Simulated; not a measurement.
## Abstraction of F: C4H5F + SnH3 → C4H5 + SnH3F

Species: C4H5F `CC#CCF`, singlet; SnH3 `[SnH3]`, doublet; C4H5 `[CH2]C#CC`, doublet; SnH3F `[F][SnH3]`, singlet. A radical takes F: the energy is the difference in strength between the C–F bond broken and the Sn–F bond made.

Shapes, held fixed at every level: PBE0-D4/def2-TZVP. Programs: an electronic-structure code. Electronic energies: no zero-point or thermal term.

```json
{"level": "HF/def2-SVP", "kind": "Hartree–Fock", "ΔE (kJ/mol)": "-79.0", "core time (sum over the molecules)": "–"}
{"level": "HF/def2-TZVPP", "kind": "Hartree–Fock", "ΔE (kJ/mol)": "-95.8", "core time (sum over the molecules)": "–"}
{"level": "SPW92/def2-TZVPP", "kind": "LDA", "ΔE (kJ/mol)": "-60.6", "core time (sum over the molecules)": "11 s"}
{"level": "r2SCAN-D4/def2-TZVPP", "kind": "meta-GGA", "ΔE (kJ/mol)": "-92.9", "core time (sum over the molecules)": "37 s"}
{"level": "PBE0-D4/def2-TZVPP", "kind": "global hybrid", "ΔE (kJ/mol)": "-74.9", "core time (sum over the molecules)": "29 s"}
{"level": "r2SCAN0-D4/def2-TZVPP", "kind": "global hybrid", "ΔE (kJ/mol)": "-86.9", "core time (sum over the molecules)": "43 s"}
{"level": "B2PLYP/def2-TZVPP", "kind": "double hybrid", "ΔE (kJ/mol)": "-77.1", "core time (sum over the molecules)": "28 s"}
```

B2PLYP/def2-TZVPP gives ΔE = -77.1 kJ/mol; the levels span -95.8 to -60.6. The median of the levels is -79.0. No measured value is set beside it here. Spin contamination: C4H5 (⟨S²⟩ up to 0.94). Open shells run unrestricted. For atoms past krypton def2 sets carry core potentials with scalar relativity. Outer-core shells of Sn are correlated, in sets that cover them unevenly. Core time is wall time times threads, on shared x86 and Arm servers, and rough.

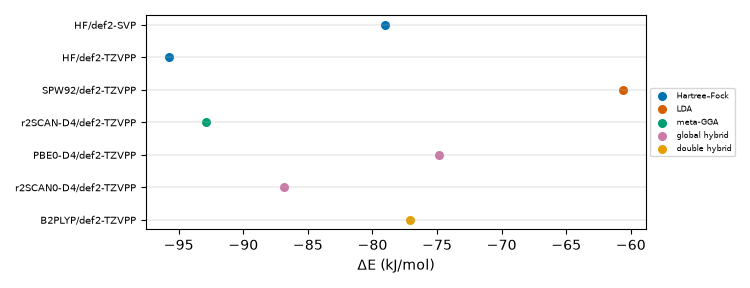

The values of the table, level by level.

Run times: 31 timed runs behind this (inputs of 4 to 10 atoms) needed 0.55 s to 4.5 min of wall time each (median 2.8 s), on 2 threads (processor not recorded), plus one NVIDIA H100 GPU for one of the runs. Of these: PBE0-D4/def2-TZVPP single point (4 runs), 0.85 to 11 s each on 2 threads; PBE0-D4/def2-TZVP vibrational analysis (3 runs), 16 s to 4.5 min each on 2 threads. Each time covers all that its run computed. Some GPUs were shared, so the times are rough. The program was a development build.
